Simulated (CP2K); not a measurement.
# SVWN5/aug-cc-pVTZ run of NO+ (nitrosonium)

Aim: the energy change on altering one bond length of NO+ (nitrosonium) at SVWN5/aug-cc-pVTZ, from 2 runs. 

The results are computed with CP2K 2026.2.

## 1. The structure to begin with

The species is NO+ (2 atoms), meant as a singlet with charge +1. SMILES: `N#[O+]`. The bond length is the measured one.

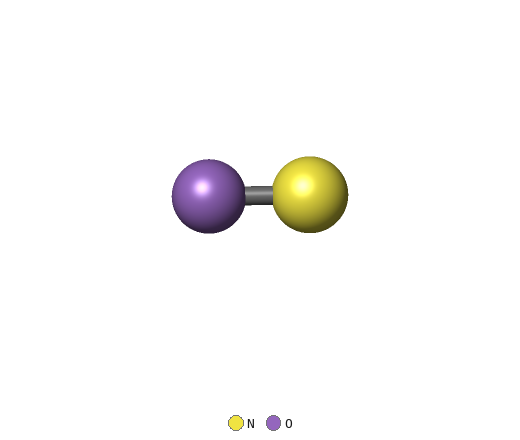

The structure, seen from a chosen angle (nitrogen yellow, oxygen purple).

## 2. A single-point energy at SVWN5/aug-cc-pVTZ

qs.inp

```
&GLOBAL
  PROJECT qs
  RUN_TYPE ENERGY
  PRINT_LEVEL MEDIUM
&END GLOBAL
&FORCE_EVAL
  METHOD QS
  &DFT
    BASIS_SET_FILE_NAME ./aug_cc_pvtz.basis
    POTENTIAL_FILE_NAME POTENTIAL
    CHARGE 1
    MULTIPLICITY 1
    &QS
      METHOD GAPW
      EPS_DEFAULT 1.0E-10
    &END QS
    &MGRID
      CUTOFF 280
      REL_CUTOFF 50
      NGRIDS 4
    &END MGRID
    &POISSON
      PERIODIC NONE
      POISSON_SOLVER MULTIPOLE
    &END POISSON
    &SCF
      SCF_GUESS ATOMIC
      EPS_SCF 1.0E-06
      MAX_SCF 50
      &OT ON
        MINIMIZER CG
        PRECONDITIONER FULL_ALL
      &END OT
      &OUTER_SCF
        EPS_SCF 1.0E-06
        MAX_SCF 5
      &END OUTER_SCF
    &END SCF
    &XC
      &XC_FUNCTIONAL
        &LDA_X
        &END LDA_X
        &LDA_C_VWN
        &END LDA_C_VWN
      &END XC_FUNCTIONAL
    &END XC
    &PRINT
      &MOMENTS
        PERIODIC F
        REFERENCE COM
        MAX_MOMENT 1
      &END MOMENTS
      &MO_CUBES
        NLUMO 5
        NHOMO -1
        WRITE_CUBE F
      &END MO_CUBES
      &LOWDIN ON
      &END LOWDIN
      &HIRSHFELD OFF
      &END HIRSHFELD
      &MO_MOLDEN ON
        NDIGITS 8
        NLUMO 5
      &END MO_MOLDEN
    &END PRINT
  &END DFT
  &SUBSYS
    &CELL
      ABC [angstrom] 8.6 8.6 9.7
      PERIODIC NONE
    &END CELL
    &COORD
      N      0.000000     0.000000     0.000000
      O      0.000000     0.000000     1.063220
    &END COORD
    &TOPOLOGY
      &CENTER_COORDINATES
      &END CENTER_COORDINATES
    &END TOPOLOGY
    &KIND N
      BASIS_SET aug-cc-pVTZ
      POTENTIAL ALL
      LEBEDEV_GRID 194
      RADIAL_GRID 100
    &END KIND
    &KIND O
      BASIS_SET aug-cc-pVTZ
      POTENTIAL ALL
      LEBEDEV_GRID 194
      RADIAL_GRID 100
    &END KIND
  &END SUBSYS
&END FORCE_EVAL
```

The run is started by

```sh
$ OMP_NUM_THREADS=1 cp2k.psmp -i qs.inp -o qs.out
```

What it wrote:

```text
CP2K| version string:                                       CP2K version 2026.2
[...]
 GLOBAL| Method name                                                        CP2K
[...]
 GLOBAL| Run type                                                         ENERGY
[...]
 DFT| Spin restricted Kohn-Sham (RKS) calculation                            RKS
 DFT| Multiplicity                                                             1
[...]
 DFT| Charge                                                                   1
[...]
 FUNCTIONAL| LDA_X:
[...]
 FUNCTIONAL| LDA_C_VWN:
[...]
 QS| Method:                                                                GAPW
[...]
 QS| Density cutoff [a.u.]:                                                140.0
[...]
 QS| Relative density cutoff [a.u.]:                                        25.0
[...]
                             - Atoms:                                          2
[...]
                             - Spherical basis functions:                     92
[...]
 Number of electrons:                                                         14
[...]
     1 OT CG       0.15E+00    0.4     0.23317489      -124.6623385122 -1.25E+02
[...]
    17 OT CG       0.19E+00    0.5     0.00000090      -128.6222286024 -2.67E-10
  *** SCF run converged in    17 steps ***
[...]
  Overlap energy of the core charge distribution:               0.00000365039750
  Self energy of the core charge distribution:               -120.70969697105313
  Core Hamiltonian energy:                                    -14.59862475621245
  Hartree energy:                                              24.04401444340623
  Exchange-correlation energy:                                 -5.33663557654153
[...]
 WARNING : did not converge in ot_eigensolver
 number of iterations          299  exceeded maximum
 current gradient / target gradient   3.7082457300725781E-004  /    1.0000000000000001E-005
[...]
                     Mulliken Population Analysis
 #  Atom  Element  Kind  Atomic population                           Net charge
       1     N        1          6.289944                              0.710056
       2     O        2          7.710056                              0.289944
 # Total charge                             14.000000                  1.000000
[...]
  Dipole moment [Debye]
    X=  0.5242257E-05 Y=  0.3855920E-06 Z= -0.3076771E+00  Total=      0.3076771
[...]
 WARNING : did not converge in ot_eigensolver
 number of iterations          299  exceeded maximum
 current gradient / target gradient   3.7082457402136827E-004  /    1.0000000000000001E-005
[...]
 HOMO - LUMO gap [eV] :    8.373389
 ENERGY| Total FORCE_EVAL ( QS ) energy [hartree]           -128.622228602365624
[...]
```

Run time: 17 s. Hardware: 1 thread of Arm Neoverse V1, shared host; peak memory 0.42 GiB.

## 3. The distorted shape

mol.inp

```
&GLOBAL
   PROJECT mol
   RUN_TYPE ENERGY
   PRINT_LEVEL MEDIUM
&END GLOBAL

&FORCE_EVAL
   METHOD Quickstep
   &DFT
      BASIS_SET_FILE_NAME ./aug_cc_pvtz.basis
      POTENTIAL_FILE_NAME POTENTIAL
      CHARGE 1
      &QS
         METHOD GAPW
         EPS_DEFAULT 1.0E-10
      &END QS
      &MGRID
         CUTOFF 280
         REL_CUTOFF 50
         NGRIDS 4
      &END MGRID
      &POISSON
         PERIODIC NONE
         POISSON_SOLVER MULTIPOLE
      &END POISSON
      &SCF
         SCF_GUESS ATOMIC
         EPS_SCF 1.0E-07
         MAX_SCF 40
         &OT
            MINIMIZER CG
            PRECONDITIONER FULL_SINGLE_INVERSE
         &END OT
         &OUTER_SCF
            EPS_SCF 1.0E-07
            MAX_SCF 10
         &END OUTER_SCF
      &END SCF
      &XC
         &XC_FUNCTIONAL
            &LDA_X
            &END LDA_X
            &LDA_C_VWN
            &END LDA_C_VWN
         &END XC_FUNCTIONAL
      &END XC
      &PRINT
         &MOMENTS
            PERIODIC F
            REFERENCE COM
            MAX_MOMENT 1
         &END MOMENTS
         &MO_CUBES
            NLUMO 3
            NHOMO -1
            WRITE_CUBE F
         &END MO_CUBES
         &LOWDIN ON
         &END LOWDIN
         &HIRSHFELD OFF
         &END HIRSHFELD
      &END PRINT
   &END DFT
   &SUBSYS
      &CELL
         ABC 8.6 8.6 9.8
         PERIODIC NONE
      &END CELL
      &COORD
         N      4.300000     4.300000     4.288650
         O      4.300000     4.300000     5.511350
      &END COORD
      &KIND N
         BASIS_SET aug-cc-pVTZ
         POTENTIAL ALL
         LEBEDEV_GRID 194
         RADIAL_GRID 100
      &END KIND
      &KIND O
         BASIS_SET aug-cc-pVTZ
         POTENTIAL ALL
         LEBEDEV_GRID 194
         RADIAL_GRID 100
      &END KIND
   &END SUBSYS
&END FORCE_EVAL
```

The run is started by

```sh
$ OMP_NUM_THREADS=1 cp2k.psmp mol.inp > mol.out
```

What it wrote:

```text
CP2K| version string:                                       CP2K version 2026.2
[...]
 GLOBAL| Method name                                                        CP2K
[...]
 GLOBAL| Run type                                                         ENERGY
[...]
 DFT| Spin restricted Kohn-Sham (RKS) calculation                            RKS
 DFT| Multiplicity                                                             1
[...]
 DFT| Charge                                                                   1
[...]
 FUNCTIONAL| LDA_X:
[...]
 FUNCTIONAL| LDA_C_VWN:
[...]
 QS| Method:                                                                GAPW
[...]
 QS| Density cutoff [a.u.]:                                                140.0
[...]
 QS| Relative density cutoff [a.u.]:                                        25.0
[...]
                             - Atoms:                                          2
[...]
                             - Spherical basis functions:                     92
[...]
 Number of electrons:                                                         14
[...]
     1 OT CG       0.80E-01    0.4     0.72845035      -123.7488684297 -1.24E+02
[...]
     2 OT CG       0.32E+00    0.4     0.00000009      -128.5717558825 -1.11E-10
  *** SCF run converged in     2 steps ***
[...]
  Overlap energy of the core charge distribution:               0.00000003117707
  Self energy of the core charge distribution:               -120.70969697105313
  Core Hamiltonian energy:                                    -15.21271969363212
  Hartree energy:                                              24.59758230958063
  Exchange-correlation energy:                                 -5.22741160158141
[...]
                     Mulliken Population Analysis
 #  Atom  Element  Kind  Atomic population                           Net charge
       1     N        1          6.262782                              0.737218
       2     O        2          7.737218                              0.262782
 # Total charge                             14.000000                  1.000000
[...]
  Dipole moment [Debye]
    X=  0.1794285E-06 Y=  0.8459337E-06 Z= -0.6279447E+00  Total=      0.6279447
[...]
 HOMO - LUMO gap [eV] :    6.626443
 ENERGY| Total FORCE_EVAL ( QS ) energy [hartree]           -128.571755882458831
[...]
```

It took 61 s on 1 thread of Arm Neoverse V1, shared host; peak memory 0.42 GiB.

## 4. Results

At SVWN5/aug-cc-pVTZ:

| quantity | value |
| --- | --- |
| first shape: total energy | -128.62223 Eh |
| first shape: HOMO energy | -23.18 eV |
| first shape: LUMO energy | -14.81 eV |
| first shape: HOMO–LUMO gap | 8.37 eV |
| distorted shape: total energy | -128.57176 Eh |
| distorted shape: HOMO energy | -22.94 eV |
| distorted shape: LUMO energy | -16.31 eV |
| distorted shape: HOMO–LUMO gap | 6.63 eV |
| energy change with the N1–O2 bond stretched from 1.063 to 1.223 Å | 1.373 eV |

What this shows: With the N1–O2 bond stretched from 1.063 to 1.223 Å the energy rises by 1.37 eV (133 kJ/mol). The first shape isn't relaxed at this level, so the change isn't measured from a minimum.
